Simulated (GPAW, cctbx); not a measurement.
# Structure factors of CdSe by PBE, LDA, revPBE and r²SCAN

CdSe, cubic, space group F4̄3m (No. 216), a = 6.189 Å. The same cell was run with PBE, LDA, revPBE and r²SCAN in GPAW, and the bars show how far three structure factors of the conventional cell lie from those by PBE. The cell and the atoms were relaxed with PBE first. Core electrons are frozen as in free atoms, for r²SCAN as in those by PBE.

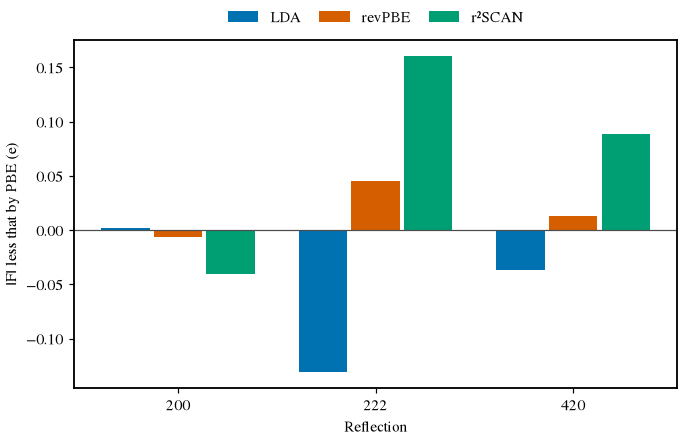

| functional | F(200) (e) | F(222) (e) | F(420) (e) |
| --- | --- | --- | --- |
| PBE | 49.542 | 41.824 | 35.483 |
| LDA | 49.544 | 41.693 | 35.446 |
| revPBE | 49.536 | 41.869 | 35.496 |
| r²SCAN | 49.502 | 41.985 | 35.572 |

The largest difference is 0.161 e, by r²SCAN on 222. For comparison, bonding itself changes |F| of 222 by 0.463 e with PBE, so the functional matters on that scale.

Values given without a source come from calculations.

Wall times of the underlying runs (CdSe), on shared hosts:

| program | run | level | atoms | k-mesh | cutoff | hardware | runs | wall time |
| --- | --- | --- | --- | --- | --- | --- | --- | --- |
| GPAW | SCF and density | PBE | 2 | 5×5×5 | 450 eV | 4 MPI ranks of Arm Neoverse N1 | 1 | 8.1 s |
| GPAW | SCF and density | LDA | 2 | 5×5×5 | 450 eV | 4 MPI ranks of Arm Neoverse N1 | 1 | 7.2 s |
| cctbx | structure factors | – | – | – | – | 1 thread of Arm Neoverse N1 | 3 | 0.45 to 0.47 s each |
| GPAW | SCF and density | revPBE | 2 | 5×5×5 | 450 eV | 4 MPI ranks of Arm Neoverse N1 | 1 | 7.6 s |
| GPAW | SCF and density | r2SCAN | 2 | 5×5×5 | 450 eV | 4 MPI ranks of Arm Neoverse N1 | 1 | 34 s |

Each time is that of one step. Some steps read the files of earlier runs, which need not all be listed here.
